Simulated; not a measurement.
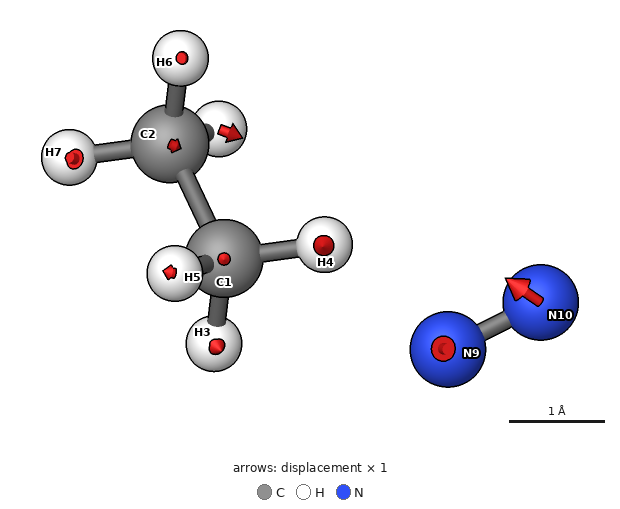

This is a relaxation of C$_{2}$H$_{6}$N$_{2}$ (coarse preliminary run). The starting structure is drawn; red arrows show the displacements, at their true length. The two geometries are superimposed by the best rigid fit.

A ball-and-stick model, seen from a free direction.

The calculation used RKS PBE-D4/def2-SVP. (force threshold 0.03 eV/Å; at most 250 steps)

Which element moves most?

Nitrogen: up to 0.49 Å, against 0.28 Å for hydrogen.

What did the optimiser do to the structure, and how much energy did it gain?

The energy falls by 1.97 kcal/mol in 8 accepted moves (11 points after the start). Largest force component: 1.2 eV/Å at the start, 0.026 eV/Å at the end. The line search rejected the trial steps at points 1, 5, 10 of the run, counted from 0. The forces were under the threshold at step 4 (counted from 0), but the run went on from there. The atom that moves furthest after the best rigid fit is an N atom (0.49 Å). By element the largest moves are N 0.49 Å, H 0.28 Å, C 0.15 Å. Among the contacts that change: C–H 1.087 → 1.110 Å, N–N 1.099 → 1.112 Å, C–C 1.521 → 1.528 Å.

Limits of the set-up: the start holds two separate molecules, 2.9 Å apart at their closest, whose relative position is a soft coordinate.

Timing: the run behind this (10 atoms in its input) took 5.5 s (wall time) on 4 threads of Intel Xeon Platinum 8488C. The command was `dft run in.yaml --threads 4 --pin off --events-out ev --progress --plain --max-ram 9574MiB`. The host was shared with other jobs. The program was a development build.
